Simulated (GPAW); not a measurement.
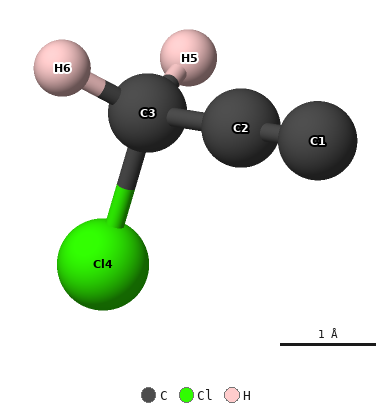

**Figure 1.** The structure as given in the input (ball-and-stick view, seen at a tilt; atoms are numbered from 1 in the order of the input). Bond lengths as drawn: C–C 1.20 to 1.46 Å, C–Cl 1.79 Å and C–H 1.09 Å.

## C3H2Cl: property calculation

System: C3H2Cl, multiplicity 2, SMILES [C]#CCCl.
Method: PBE/real-space grid, UKS, scalar-relativistic datasets (GPAW 26.7.0).

The geometry comes from this level: GFN2-xTB.

## What the program printed
```
__  _  _
 | _ |_)|_||  |
 |__||  | ||/\| - 26.7.0

units:  Angstrom and eV
cores:  1
OpenMP: False

Versions:
  Python: 3.12.14
  ASE:    3.29.0
  Numpy:  2.5.5
  Scipy:  1.18.1
  Libxc:  7.0.0

        _gpaw.cpython-312-aarch64-linux-gnu.so

Input parameters:
  mode=FD(),
  h=0.18,
  maxiter=150,
  occupations=Occupations(name='fermi-dirac', width=0.0, fixmagmom=True),
  symmetry=Symmetry(point_group=False, time_reversal=False),
  xc=XC(name='PBE')

Diagonalizing LCAO Hamiltonian
Converting LCAO to fd mode
        .---------------------------.
       /|                           |
      / |                           |
     /  |                           |
    /   |                           |
   /    |                           |
  /     |                           |
 *      |                           |
 |      |           H               |
 |      |                           |
 |      |          CC H             |
 |      |       Cl                  |
 |      |                           |
 |      .---------------------------.
 |     /                           /
 |    /                           /
 |   /                           /
 |  /                           /
 | /                           /
 |/                           /
 *---------------------------*

Atoms  # Å, Bohr magnetons
|   | symbol |        x |        y |        z |    initial magnetic moments |
|---|--------|----------|----------|----------|-----------------------------|
| 0 |      C | 6.350450 | 4.500000 | 6.452560 | ( 0.0000,  0.0000,  0.2500) |
| 1 |      C | 6.192470 | 5.599790 | 6.012170 | ( 0.0000,  0.0000,  0.2500) |
| 2 |      C | 5.995380 | 6.939680 | 5.475490 | ( 0.0000,  0.0000,  0.2500) |
| 3 |     Cl | 4.500000 | 7.005620 | 4.500000 | ( 0.0000,  0.0000,  0.2500) |
| 4 |      H | 6.828380 | 7.201170 | 4.822150 | ( 0.0000,  0.0000,  0.0000) |
| 5 |      H | 5.888930 | 7.653190 | 6.293280 | ( 0.0000,  0.0000,  0.0000) |

Unit cell  # Å
| periodic |         x |         y |         z |   lengths |    angles |
|----------|-----------|-----------|-----------|-----------|-----------|
|       no | 11.328380 |  0.000000 |  0.000000 | 11.328380 | 90.000000 |
|       no |  0.000000 | 12.153190 |  0.000000 | 12.153190 | 90.000000 |
|       no |  0.000000 |  0.000000 | 10.952560 | 10.952560 | 90.000000 |

Number of symmetries: 1
Symmetry operations  # r_c * U_cc + t_c -> r_c
|   | kind |            matrix            |
|---|------|------------------------------|
| 0 |  E   |  1, 0, 0,  0, 1, 0,  0, 0, 1 |

BZ-sampling:
  Number of BZ points: 1
  Number of IBZ points: 1

  Monkhorst-Pack size: [1, 1, 1]
  Monkhorst-Pack shift: [0, 0, 0]

K-points  # in reciprocal-cell coordinates
|   |                                coordinates |     weight |
|---|--------------------------------------------|------------|
| 0 | (  0.00000000,   0.00000000,   0.00000000) | 1.00000000 |

Uniform wave function grid shape: (np.int64(63), np.int64(67), np.int64(59))
Spin-components: 2 (collinear spins)
Bands:           18
Projectors:      26
Spin-degeneracy: 1
Datatype:        float64

  Storage: CPU
  Wave functions: 71_723_232 bytes (71_723_232 per core)

Parallelization:
  kpt:    1
  domain: 1
  band:   1

Density:
  Valence electrons: 21.0
  Components: 2
  Grid points: [64 68 60]
  Charge: 0.0  # |e|

Potential:
  Grid points: [64 68 60]

species:
  C:
    name:    Carbon
    Z:       6.0
    valence: 4
    core:    2
    charge:  0.0  # [|e|]
    file:    C.PBE.gz
    compensation charges:
      type: gauss
      rc: 0.20  # [Å]
      lmax: 2
    cutoffs:
      filter: 1.14  # [Å]
      core: 1.14  # [Å]
    projectors
    | kind |    occ | energy [eV] | rcut [Å] |
    |------|--------|-------------|----------|
    |   2s |  2.000 |     -13.751 |    0.635 |
    |   2p |  2.000 |      -5.284 |    0.635 |
    |    s |        |      13.461 |    0.635 |
    |    p |        |      21.927 |    0.635 |
    |    d |        |       0.000 |    0.635 |

    Using partial waves for C as LCAO basis

  Cl:
    name:    Chlorine
    Z:       17.0
    valence: 7
    core:    10
    charge:  0.0  # [|e|]
    file:    Cl.PBE.gz
    compensation charges:
      type: gauss
      rc: 0.25  # [Å]
      lmax: 2
    cutoffs:
      filter: 1.40  # [Å]
      core: 1.49  # [Å]
    projectors
    | kind |    occ | energy [eV] | rcut [Å] |
    |------|--------|-------------|----------|
    |   3s |  2.000 |     -20.689 |    0.794 |
    |   3p |  5.000 |      -8.594 |    0.794 |
    |    s |        |       6.523 |    0.794 |
    |    p |        |      18.617 |    0.794 |
    |    d |        |       0.000 |    0.794 |

    Using partial waves for Cl as LCAO basis

  H:
    name:    Hydrogen
    Z:       1.0
    valence: 1
    core:    0
    charge:  0.0  # [|e|]
    file:    H.PBE.gz
    compensation charges:
      type: gauss
      rc: 0.15  # [Å]
      lmax: 2
    cutoffs:
      filter: 0.85  # [Å]
      core: 0.53  # [Å]
    projectors
    | kind |    occ | energy [eV] | rcut [Å] |
    |------|--------|-------------|----------|
    |   1s |  1.000 |      -6.494 |    0.476 |
    |    s |        |      20.717 |    0.476 |
    |    p |        |       0.000 |    0.476 |

    Using partial waves for H as LCAO basis

Reference energy: -15662.814067  # eV

eigensolver:
  PPCG
  Converge bands: occupied
  niter=2

density mixing:
  MSR1-Mixer
  Pratt-step length: 0.05
  Maximum mixing coefficient: 0.75
  Old densities: 10
  SVD Regularization: 0.005
  Good broyden scale: 1.0
  Trust region scale: 1.0
  Backstep threshold: 4.0
  History deletion threshold: 6.0
  Fourier metric: weight=20.0, sigma=0.015

occupation numbers:
  Fixed magnetic moment: 1.000
  # Zero width

FastPoissonSolver using
    Stencil: 6*3+1=19 point O(h^6) finite-difference Laplacian
    FFT axes: []
    FST axes: [np.int64(2), np.int64(0), np.int64(1)]

xc functional:
  name: PBE with 2 nearest neighbor stencil
interpolation: tri-quintic # 5. degree polynomial

Initialization done in: 2.208 s

convergence criteria:
- Maximum [total energy] change in last 3 cyles: 0.0005 eV / valence electron
- Maximum integral of absolute [dens]ity change: 0.0001 electrons / valence electron
- Maximum integral of absolute [eigenst]ate change: 4e-08 eV^2 / valence electron
maximum number of iterations: 150

SCF iterations
|iter     |     time |      energy | eigst |  dens |  magmom |
|---------|----------|-------------|-------|-------|---------|
|iter:   1| 00:00:04 |  -35.125642 | +1.23 |       |  +0.9981|
|iter:   2| 00:00:07 |  -33.566817 | -0.05 | -0.55 |  +0.9982|
|iter:   3| 00:00:09 |  -33.613135 | +0.62 | -0.59 |  +0.9994|
|iter:   4| 00:00:12 |  -31.019881 | +0.78 | -0.71 |  +0.9995|
|iter:   5| 00:00:15 |  -31.114694 | +0.16 | -0.80 |  +0.9996|
|iter:   6| 00:00:18 |  -30.857953 | -0.30 | -0.89 |  +0.9999|
|iter:   7| 00:00:21 |  -30.850432 | -0.48 | -1.11 |  +0.9999|
|iter:   8| 00:00:24 |  -30.890556 | -1.02 | -1.17 |  +1.0000|
|iter:   9| 00:00:27 |  -30.937643 | -0.85 | -1.44 |  +1.0000|
|iter:  10| 00:00:30 |  -30.954444 | -1.54 | -1.85 |  +1.0000|
|iter:  11| 00:00:33 |  -30.955785 | -2.30 | -2.26 |  +1.0000|
|iter:  12| 00:00:36 |  -30.956076c| -2.96 | -2.74 |  +1.0000|
|iter:  13| 00:00:38 |  -30.956221c| -3.30 | -3.01 |  +1.0000|
|iter:  14| 00:00:41 |  -30.956244c| -3.98 | -3.12 |  +1.0000|
|iter:  15| 00:00:44 |  -30.956262c| -4.04 | -3.27 |  +1.0000|
|iter:  16| 00:00:47 |  -30.956270c| -4.71 | -3.53 |  +1.0000|
|iter:  17| 00:00:50 |  -30.956275c| -4.81 | -3.73 |  +1.0000|
|iter:  18| 00:00:53 |  -30.956275c| -5.37 | -4.03c|  +1.0000|
|iter:  19| 00:00:56 |  -30.956275c| -6.33 | -4.43c|  +1.0000|
|iter:  20| 00:00:58 |  -30.956275c| -7.10 | -4.91c|  +1.0000|
|iter:  21| 00:01:01 |  -30.956275c| -7.41c| -5.25c|  +1.0000|

Converged in 21 steps
SCF loop duration: 58.605 s (2.791 s/step)
Energy contributions relative to reference atoms: (reference = -15662.814067)

Energy contributions:
  Kinetic:          33.542493
  Coulomb:         -34.226162
  Zero:              0.416794
  External:          0.000000
  Xc:              -30.689400
  Entropy:           0.000000
  Spinorbit:         0.000000
  ----------------------------
  Free energy:     -30.956275
  Extrapolated:    -30.956275

dipole moment: (0.215074, 0.217024, 0.069889)  # |e|*Ang

Total magnetic moment: (0.000000, 0.000000, 1.000000)

Local magnetic moments
|        x |        y |         z |
|----------|----------|-----------|
| 0.000000 | 0.000000 |  0.378134 |  # C    0
| 0.000000 | 0.000000 |  0.006447 |  # C    1
| 0.000000 | 0.000000 |  0.011912 |  # C    2
| 0.000000 | 0.000000 |  0.003675 |  # Cl   3
| 0.000000 | 0.000000 | -0.001935 |  # H    4
| 0.000000 | 0.000000 | -0.001974 |  # H    5

Fermi levels: -4.004, -6.653
Eigenvalues  # (at kpt = [0.000, 0.000, 0.000])
| band index |      eig [eV] | occ [0-1] |      eig [eV] | occ [0-1] |
|------------|---------------|-----------|---------------|-----------|
|          0 |       -22.156 |     1.000 |       -22.151 |     1.000 |
|        ... |               |           |               |           |
|          3 |       -12.795 |     1.000 |       -12.676 |     1.000 |
|          4 |       -12.122 |     1.000 |       -12.135 |     1.000 |
|          5 |       -11.251 |     1.000 |       -11.248 |     1.000 |
|          6 |        -9.589 |     1.000 |        -7.825 |     1.000 |
|          7 |        -7.895 |     1.000 |        -7.698 |     1.000 |
|          8 |        -7.804 |     1.000 |        -7.156 |     1.000 |
|          9 |        -7.423 |     1.000 |        -7.054 |     1.000 |
|         10 |        -7.321 |     1.000 |        -6.252 |     0.000 |
|         11 |        -1.756 |     0.000 |        -1.489 |     0.000 |
|         12 |        -0.614 |     0.000 |        -0.554 |     0.000 |
|         13 |        -0.545 |     0.000 |        -0.097 |     0.000 |
|         14 |         0.416 |     0.000 |         0.549 |     0.000 |
|         15 |         0.698 |     0.000 |         0.844 |     0.000 |
|         16 |         0.805 |     0.000 |         0.978 |     0.000 |
|         17 |         1.200 |     0.000 |         1.403 |     0.000 |

Gap: 4.496 eV
Transition (v -> c):
  (s=1, k=0, n=10, [0.00, 0.00, 0.00]) -> (s=0, k=0, n=11, [0.00, 0.00, 0.00])
No difference between direct/indirect transitions
vacuum-level: 0.000  # V
Energy: -30.95628 eV

Forces  # eV/Ang
|        x |        y |        z |
|----------|----------|----------|
|  0.34038 | -1.78654 |  0.76056 |  # C    0
| -0.32016 |  1.75913 | -0.73159 |  # C    1
|  0.15176 | -0.58182 |  0.27200 |  # C    2
| -0.31945 |  0.12800 | -0.25563 |  # Cl   3
|  0.12292 |  0.21266 | -0.08662 |  # H    4
|  0.03978 |  0.24897 |  0.04256 |  # H    5

Force computation time: 0.092  # s
Forces (eV/Ang)
C     0.3404   -1.7865    0.7606
C    -0.3202    1.7591   -0.7316
C     0.1518   -0.5818    0.2720
Cl   -0.3195    0.1280   -0.2556
H     0.1229    0.2127   -0.0866
H     0.0398    0.2490    0.0426
Dipole = 1.505 D
Moments: [ 0.378  0.006  0.012  0.004 -0.002 -0.002]
```

This output came from the following input.

## Input (run.py)
```python
import numpy as np
from ase import Atoms
from ase.units import Bohr, Debye
from gpaw import GPAW

# Geometry
positions_bohr = np.array(
              [[  0.739223,  -3.747780,   1.625070],
               [  0.440684,  -1.669479,   0.792853],
               [  0.068238,   0.862547,  -0.221325],
               [ -2.757621,   0.987155,  -2.064734],
               [  1.642380,   1.356691,  -1.455958],
               [ -0.132923,   2.210885,   1.324074]])
system = Atoms("CCCClHH", positions=positions_bohr * Bohr)
system.center(vacuum=4.5)
system.set_initial_magnetic_moments([0.25, 0.25, 0.25, 0.25, 0.0, 0.0])

# GPAW settings
calc = GPAW(mode="fd",
            h=0.18,
            xc="PBE",
            occupations={"name": "fermi-dirac", "width": 0.0, "fixmagmom": True},
            maxiter=150,
            symmetry="off",
            txt="-")
system.calc = calc

energy = system.get_potential_energy()
print(f"Energy: {energy:.5f} eV")
forces = system.get_forces()
print("Forces (eV/Ang)")
for symbol, f in zip(system.symbols, forces):
    print(f'{symbol:2} {f[0]:9.4f} {f[1]:9.4f} {f[2]:9.4f}')
dipole = system.get_dipole_moment() / Debye
print(f"Dipole = {np.linalg.norm(dipole):.3f} D")
print("Moments:", system.get_magnetic_moments().round(3))
```

Run as:
```bash
python run.py > run.log
```

## Results in brief

| quantity | value |
| --- | --- |
| outcome | converged |
| energy relative to the program's reference atoms | −30.9563 eV |
| largest force | 1.971 eV/Å |
| dipole moment | 1.51 D |
| hardware | 1 thread of Arm Neoverse V1, 24 GiB of memory available, shared host |
| wall time | 62 s |
| peak memory | 0.95 GiB |
